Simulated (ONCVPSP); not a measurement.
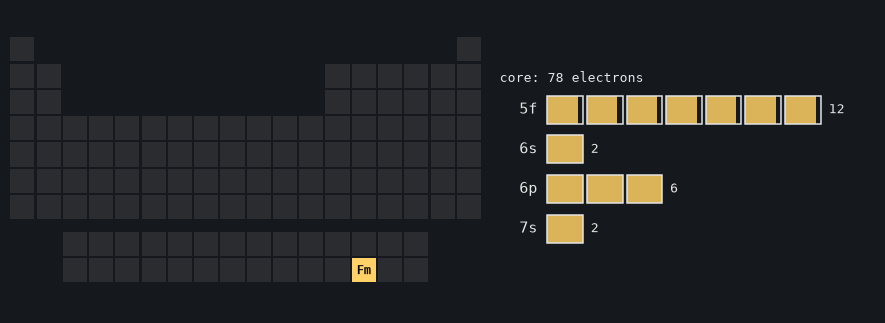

Left, the place of fermium in the periodic table; right, the valence shells of the reference configuration: a box for each of the 2l + 1 orbitals, shaded by the share of the shell that is filled, with the electron count at the right.

**Fm: pseudopotential generation**

System: fermium (Fm, Z = 100), core [Xe] 4f14 5d10, reference valence 5f12 6s2 6p6 7s2, valence charge 22.
Method: ONCV potential, PBE, scalar-relativistic, made with ONCVPSP 4.0.1.

**The input**
```
# ATOM AND REFERENCE CONFIGURATION
# atsym  z   nc   nv     iexc    psfile
  Fm 100.00   13    4        4      upf
#
#   n    l    f
    1    0    2.00
    2    0    2.00
    2    1    6.00
    3    0    2.00
    3    1    6.00
    3    2   10.00
    4    0    2.00
    4    1    6.00
    4    2   10.00
    4    3   14.00
    5    0    2.00
    5    1    6.00
    5    2   10.00
    5    3   12.00
    6    0    2.00
    6    1    6.00
    7    0    2.00
#
# PSEUDOPOTENTIAL AND OPTIMIZATION
# lmax
    3
#
#   l,   rc,      ep,       ncon, nbas, qcut
    0    1.75    0.00    5    8    5.80
    1    1.70    0.00    3    6    5.10
    2    1.60    0.09    4    7    5.70
    3    1.20    0.00    4    8   14.20
#
# LOCAL POTENTIAL
# lloc, lpopt,  rc(5),   dvloc0
    4    5    0.95   -1.00
#
# VANDERBILT-KLEINMAN-BYLANDER PROJECTORs
# l, nproj, debl
    0    2    0.90
    1    1    1.00
    2    2    1.00
    3    3    1.60
#
# MODEL CORE CHARGE
# icmod, fcfact, rcfact
    0    0.00    0.00
#
# LOG DERIVATIVE ANALYSIS
# epsh1, epsh2, depsh
   -4.00    5.00    0.02
#
# OUTPUT GRID
# rlmax, drl
    6.00    0.01
#
# TEST CONFIGURATIONS
# ncnf
    4
# nvcnf
#   n    l    f
    4
    5    3   12.00
    6    0    2.00
    6    1    6.00
    7    0    1.00
#
    4
    5    3   12.00
    6    0    2.00
    6    1    6.00
    7    0    0.00
#
    4
    5    3   11.00
    6    0    2.00
    6    1    6.00
    7    0    0.00
#
    4
    5    3   11.00
    6    0    2.00
    6    1    6.00
    7    0    2.00
#
```

Hardware: 1 CPU thread, shared host.

Command:
```bash
oncvpsp.x < Fm.dat > Fm.out
```

**Log (extracts)**
```
ONCVPSP  (Optimized Norm-Conservinng Vanderbilt PSeudopotential)
scalar-relativistic version 4.0.1

#   n    l    f        energy (Ha)
    1    0    2.00    -5.2549297E+03
    2    0    2.00    -1.0153378E+03
    2    1    6.00    -8.1376336E+02
    3    0    2.00    -2.6292653E+02
    3    1    6.00    -2.0810642E+02
    3    2   10.00    -1.6706010E+02
    4    0    2.00    -7.0082277E+01
    4    1    6.00    -5.2268917E+01
    4    2   10.00    -3.6629358E+01
    4    3   14.00    -2.0812459E+01
    5    0    2.00    -1.6068492E+01
    5    1    6.00    -1.0366895E+01
    5    2   10.00    -5.0159040E+00
    5    3   12.00    -1.8262801E-01
    6    0    2.00    -2.2074370E+00
    6    1    6.00    -9.1502513E-01
    7    0    2.00    -1.4871187E-01

Reference configufation results
  iterations    36
  all-electron total energy (Ha)   -3.47336485D+04

Begin loop to  construct optimized pseudo wave functions
and semi-local pseudopoentials for all angular momenta

Calculating optimized projector #   1

 for l=   0

    Fraction of norm inside rc  0.888874
    Optimizing pswf for qcut=   5.79 a_B^-1,  ecut=  16.77 Ha
    Residual kinetic energy error=  2.31D-03 Ha

    Energy error per electron        Cutoff
         Ha          eV             Ha
         0.01000     0.27211       14.03
         0.00100     0.02721       26.76
         0.00010     0.00272       52.25
         0.00001     0.00027       60.02

Calculating optimized projector #   2

 for l=   0

    Fraction of norm inside rc  0.036601
    Optimizing pswf for qcut=   5.79 a_B^-1,  ecut=  16.77 Ha
    Residual kinetic energy error=  4.21D-04 Ha

    Energy error per electron        Cutoff
         Ha          eV             Ha
         0.01000     0.27211       10.74
         0.00100     0.02721       15.30
         0.00010     0.00272       27.19
         0.00001     0.00027       52.46

Calculating optimized projector #   1

 for l=   1

    Fraction of norm inside rc  0.620709
    Optimizing pswf for qcut=   5.10 a_B^-1,  ecut=  13.00 Ha
    Residual kinetic energy error=  1.48D-03 Ha

    Energy error per electron        Cutoff
         Ha          eV             Ha
         0.01000     0.27211        8.30
         0.00100     0.02721       14.90
         0.00010     0.00272       42.72
         0.00001     0.00027       91.38

   Wellstate for l =  2  n =  6
     eigenvalue =   0.0900
     asymptotic potential =   0.5900
     half-point radius =  4.0518

   Wellstate for l =  2  n =  7
     eigenvalue =   1.0900
     asymptotic potential =   1.5900
     half-point radius =  3.9248

Calculating optimized projector #   1

 for l=   2

    Fraction of norm inside rc  0.151075
    Optimizing pswf for qcut=   5.70 a_B^-1,  ecut=  16.24 Ha
    Residual kinetic energy error=  5.30D-04 Ha

    Energy error per electron        Cutoff
         Ha          eV             Ha
         0.01000     0.27211        4.80
         0.00100     0.02721        7.28
         0.00010     0.00272       59.90
         0.00001     0.00027       72.47

Calculating optimized projector #   2

 for l=   2

    Fraction of norm inside rc  0.128235
    Optimizing pswf for qcut=   5.70 a_B^-1,  ecut=  16.24 Ha
    Residual kinetic energy error=  7.71D-03 Ha

    Energy error per electron        Cutoff
         Ha          eV             Ha
         0.01000     0.27211        6.94
         0.00100     0.02721       48.57
         0.00010     0.00272       85.68
         0.00001     0.00027       96.70

   Wellstate for l =  3  n =  6
     eigenvalue =   1.4174
     asymptotic potential =   1.9174
     half-point radius =  3.0403

   Wellstate for l =  3  n =  7
     eigenvalue =   3.0174
     asymptotic potential =   3.5174
     half-point radius =  3.1801

Calculating optimized projector #   1

 for l=   3

    Fraction of norm inside rc  0.654674
    Optimizing pswf for qcut=  14.20 a_B^-1,  ecut= 100.82 Ha
    Residual kinetic energy error=  1.83D-06 Ha

    Energy error per electron        Cutoff
         Ha          eV             Ha
         0.01000     0.27211       64.85
         0.00100     0.02721       77.25
         0.00010     0.00272       86.80
         0.00001     0.00027       94.57

Calculating optimized projector #   2

 for l=   3

    Fraction of norm inside rc  0.091067
    Optimizing pswf for qcut=  14.20 a_B^-1,  ecut= 100.82 Ha
    Residual kinetic energy error=  7.90D-07 Ha

    Energy error per electron        Cutoff
         Ha          eV             Ha
         0.01000     0.27211       57.31
         0.00100     0.02721       72.06
         0.00010     0.00272       83.79
         0.00001     0.00027       92.48

Calculating optimized projector #   3

 for l=   3

    Fraction of norm inside rc  0.057435
    Optimizing pswf for qcut=  14.20 a_B^-1,  ecut= 100.82 Ha
    Residual kinetic energy error=  1.87D-06 Ha

    Energy error per electron        Cutoff
         Ha          eV             Ha
         0.01000     0.27211       58.84
         0.00100     0.02721       73.96
         0.00010     0.00272       85.88
         0.00001     0.00027       95.02

Construct Vanderbilt / Kleinmman-Bylander projectors

B matrix Hermiticity error, ll=   0
   1   2    2.3987E-04

  Orthonormal projector coefficients  2.1517E+01  2.2741E+00

B matrix Hermiticity error, ll=   2
   1   2    7.9732E-05

  Orthonormal projector coefficients  3.3480E+01  4.8802E+00

B matrix Hermiticity error, ll=   3
   1   2    4.0031E-04
   1   3   -7.0036E-04
   2   3    1.6124E-04

  Orthonormal projector coefficients -2.9329E+00 -1.6245E+00  5.5994E-01

Pseudoatom total energy -161.268233

Diagnostic tests using Vanderbilt-Kleinman-Bylander pseudopotentials
  1 or more projectors used as specified by nproj input data

   l    rcore       rmatch      e in        delta e   norm test  slope test

   0   1.7500919   1.8032285  -2.2074370   0.0000002   1.0001999   1.0002014
   0   1.7500919   1.8032285  -0.1487119   0.0000034   1.0000535   1.0000446

   1   1.7087123   1.7605925  -0.9150251   0.0000711   1.0000024   1.0001455

   2   1.6094931   1.6583608   0.0900000   0.0000213   1.0001236   1.0001236
   2   1.6094931   1.6583608   1.0900000   0.0000449   0.9999280   0.9999280

   3   1.2005716   1.2370236  -0.1826280   0.0000120   1.0002985   1.0002640
   3   1.2005716   1.2370236   1.4173720  -0.0000669   1.0006313   1.0006313
   3   1.2005716   1.2370236   3.0173720  -0.0001033   1.0007816   1.0007816

 Testing for bound ghosts
   n   l    E NL Schr. Eq   E Basis Diag.   E Cutoff

       0                      -18.223093     86.14  WARNING - GHOST(-)
   1   0       -2.207437       -2.207433     86.14
   2   0       -0.148708       -0.063719     86.14

       1                       -8.414260     33.82  WARNING - GHOST(-)
   2   1       -0.914954       -0.914381     33.82

   3   2       -0.018202        0.067015     98.67

   4   3       -0.182616       -0.175889    342.35

 Testing for highly-localized positive-energy ghosts
       l    <radius>/rc     E Basis Diag.   E Cutoff

       2        0.383442        0.847740     98.67  WARNING - GHOST(+)

       2        0.878692       37.870843     98.67  WARNING - GHOST(+)

       2        0.610643       77.475096     98.67  WARNING - GHOST(+)

Test configuration 0

   n   l     f        eae           eps        diff
   1   0  2.0000-5254.92967512
   2   0  2.0000-1015.33784018
   2   1  6.0000 -813.76335592
   3   0  2.0000 -262.92652620
   3   1  6.0000 -208.10641914
   3   2 10.0000 -167.06009585
   4   0  2.0000  -70.08227655
   4   1  6.0000  -52.26891678
   4   2 10.0000  -36.62935792
   4   3 14.0000  -20.81245903
   5   0  2.0000  -16.06849230
   5   1  6.0000  -10.36689524
   5   2 10.0000   -5.01590398
   5   3 12.0000   -0.18262801   -0.18261597    1.20D-05
   6   0  2.0000   -2.20743700   -2.20743679    2.10D-07
   6   1  6.0000   -0.91502513   -0.91495406    7.11D-05
   7   0  2.0000   -0.14871187   -0.14870845    3.43D-06

    Total energies and differences
      AE_ref= -3.47336485D+04  AE_tst= -3.47336485D+04  dif=  0.00D+00
      PS_ref= -1.61268233D+02  PS_tst= -1.61268233D+02  dif=  8.53D-14
      PSP excitation error= -8.53D-14

Test configuration 1

   n   l     f        eae           eps        diff
   1   0  2.0000-5255.18094973
   2   0  2.0000-1015.58821418
   2   1  6.0000 -814.01373605
   3   0  2.0000 -263.17612330
   3   1  6.0000 -208.35600928
   3   2 10.0000 -167.30970415
   4   0  2.0000  -70.33198841
   4   1  6.0000  -52.51864681
   4   2 10.0000  -36.87907963
   4   3 14.0000  -21.06209887
   5   0  2.0000  -16.31831408
   5   1  6.0000  -10.61691768
   5   2 10.0000   -5.26627206
   5   3 12.0000   -0.43355068   -0.43351591    3.48D-05
   6   0  2.0000   -2.45999570   -2.46001039   -1.47D-05
   6   1  6.0000   -1.16690517   -1.16682856    7.66D-05
   7   0  1.0000   -0.35165283   -0.35164232    1.05D-05

    Total energies and differences
      AE_ref= -3.47336485D+04  AE_tst= -3.47334009D+04  dif=  2.48D-01
      PS_ref= -1.61268233D+02  PS_tst= -1.61020517D+02  dif=  2.48D-01
      PSP excitation error= -1.85D-04

Test configuration 2

   n   l     f        eae           eps        diff
   1   0  2.0000-5255.47234893
   2   0  2.0000-1015.87813076
   2   1  6.0000 -814.30365715
   3   0  2.0000 -263.46479675
   3   1  6.0000 -208.64466993
   3   2 10.0000 -167.59839379
   4   0  2.0000  -70.62082772
   4   1  6.0000  -52.80750920
   4   2 10.0000  -37.16792582
   4   3 14.0000  -21.35081681
   5   0  2.0000  -16.60726614
   5   1  6.0000  -10.90615093
   5   2 10.0000   -5.55597289
   5   3 12.0000   -0.72347468   -0.72337259    1.02D-04
   6   0  2.0000   -2.75224464   -2.75224595   -1.31D-06
   6   1  6.0000   -1.45659337   -1.45647243    1.21D-04

    Total energies and differences
      AE_ref= -3.47336485D+04  AE_tst= -3.47329368D+04  dif=  7.12D-01
      PS_ref= -1.61268233D+02  PS_tst= -1.60556019D+02  dif=  7.12D-01
      PSP excitation error= -4.97D-04

Test configuration 3

   n   l     f        eae           eps        diff
   1   0  2.0000-5256.06439108
   2   0  2.0000-1016.47919129
   2   1  6.0000 -814.90438196
   3   0  2.0000 -264.07516722
   3   1  6.0000 -209.25507415
   3   2 10.0000 -168.20856498
   4   0  2.0000  -71.22974253
   4   1  6.0000  -53.41604216
   4   2 10.0000  -37.77646599
   4   3 14.0000  -21.96037801
   5   0  2.0000  -17.21324790
   5   1  6.0000  -11.50834835
   5   2 10.0000   -6.15071074
   5   3 11.0000   -1.28039072   -1.28002375    3.67D-04
   6   0  2.0000   -3.29092304   -3.28987198    1.05D-03
   6   1  6.0000   -1.95003181   -1.94942565    6.06D-04

    Total energies and differences
      AE_ref= -3.47336485D+04  AE_tst= -3.47319384D+04  dif=  1.71D+00
      PS_ref= -1.61268233D+02  PS_tst= -1.59559614D+02  dif=  1.71D+00
      PSP excitation error=  1.50D-03

Test configuration 4

   n   l     f        eae           eps        diff
   1   0  2.0000-5255.42796997
   2   0  2.0000-1015.84580411
   2   1  6.0000 -814.27100203
   3   0  2.0000 -263.44415826
   3   1  6.0000 -208.62410221
   3   2 10.0000 -167.57753480
   4   0  2.0000  -70.59869281
   4   1  6.0000  -52.78500860
   4   2 10.0000  -37.14549041
   4   3 14.0000  -21.32961281
   5   0  2.0000  -16.58269086
   5   1  6.0000  -10.87759631
   5   2 10.0000   -5.51970777
   5   3 11.0000   -0.65137300   -0.65120726    1.66D-04
   6   0  2.0000   -2.65986197   -2.65895618    9.06D-04
   6   1  6.0000   -1.32738794   -1.32696076    4.27D-04
   7   0  2.0000   -0.40641463   -0.40637480    3.98D-05

    Total energies and differences
      AE_ref= -3.47336485D+04  AE_tst= -3.47332373D+04  dif=  4.11D-01
      PS_ref= -1.61268233D+02  PS_tst= -1.60859088D+02  dif=  4.09D-01
      PSP excitation error=  2.06D-03
```

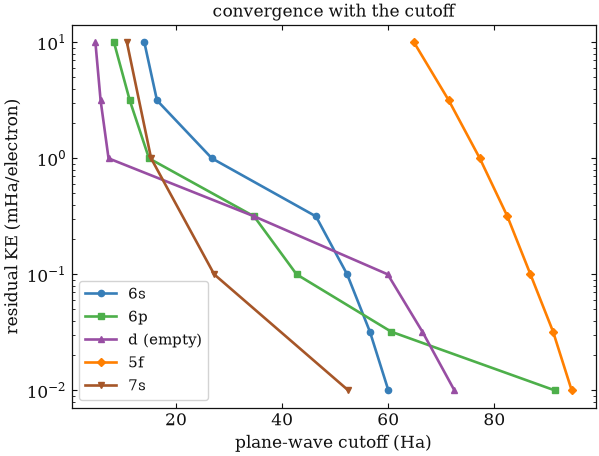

Residual kinetic energy of the pseudo-waves (the first of each channel, and further valence shells) beyond the plane-wave cutoff, as the generator prints it.

- Hardest wave at 1 mHa per electron: 5f, with rc = 1.20 bohr and qcut = 14.2 1/bohr. The optimisation minimises, but can't always remove, the kinetic energy above qcut²/2 = 100.8 Ha, and a larger rc would as a rule soften the wave at some cost in transferability.
- Cutoffs for 1 mHa per electron: 5f: 77 Ha; 6s: 27 Ha; 7s: 15 Ha; 6p: 15 Ha; d (empty): 7.3 Ha.
- Cutoffs for the occupied states: 77 Ha for 1 mHa and 87 Ha for 0.1 mHa per electron. The first is set by 5f. The potential isn't sound: its ghost test gives GHOST(-) flagged for s at -495.9 eV, p at -229.0 eV; GHOST(+) flagged for d at 23.1 eV (flags above 300 eV left out).

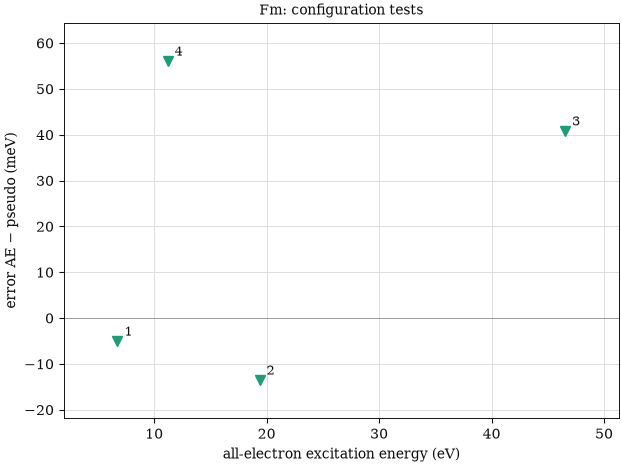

Errors, all-electron minus pseudo, of the energies of valence configurations relative to the unpolarised reference 5f12 6s2 6p6 7s2. Points: 1 = 5f12 6s2 6p6 7s1; 2 = 5f12 6s2 6p6 7s0; 3 = 5f11 6s2 6p6 7s0; 4 = 5f11 6s2 6p6 7s2.

- Worst configuration: 5f11 6s2 6p6 7s2 (charge +1): the error is +56 meV on an all-electron energy of +11.19 eV relative to the reference, or 0.5 %.
- Errors in meV: 5f12 6s2 6p6 7s1: -5.0; 5f12 6s2 6p6 7s0: -14; 5f11 6s2 6p6 7s0: +41; 5f11 6s2 6p6 7s2: +56.
- Configurations within 10 meV and within 50 meV: 1 and 3 of 4.

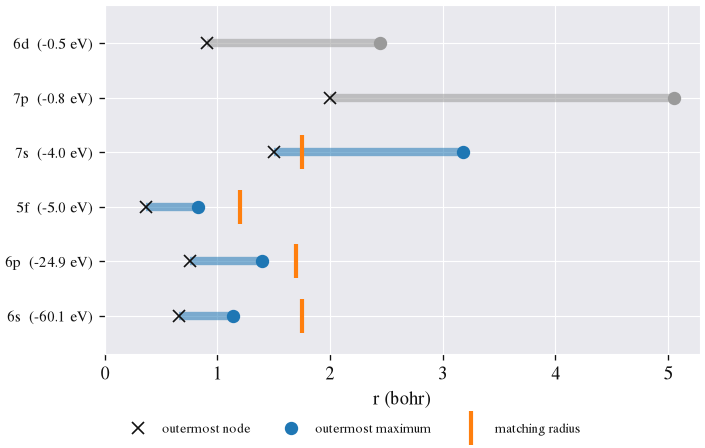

Outer shells of the all-electron reference atom: each bar runs from the outermost node (or the nucleus) to the outermost maximum of u(r); the tick is the radius chosen for the pseudo-wave. Shells without a tick have no pseudo-wave of their own. Levels, nodes and maxima are from ld1.x, scalar-relativistic.

- Radii against the shells: 6s: 1.75 bohr, outside the maximum; 6p: 1.70 bohr, outside the maximum; 5f: 1.20 bohr, outside the maximum; 7s: 1.75 bohr, between node and maximum.

**Summary**

- outcome: generated, with a ghost state
- cutoffs needed: 77 Ha and 87 Ha (the cutoffs at which the residual kinetic energy of the hardest occupied pseudo-wave falls to 1 and 0.1 mHa per electron)
- ghost test: GHOST(-) flagged for s at -495.9 eV, p at -229.0 eV; GHOST(+) flagged for d at 23.1 eV (flags above 300 eV left out)
- largest excitation error: +56 meV (all-electron minus pseudo) for 5f11 6s2 6p6 7s2, out of 4 test configurations
- range over which the phases arctan(r R′/R) at the test radius agree within 0.05 rad (a looser test near the poles than one of phase shifts): s: over the whole range computed; p: up to about 2.0 Ha; d: over the whole range computed; f: over the whole range computed
- wall time: 4.7 s

**Notes**

The potential has a bound ghost state, so it can't be used as it stands.
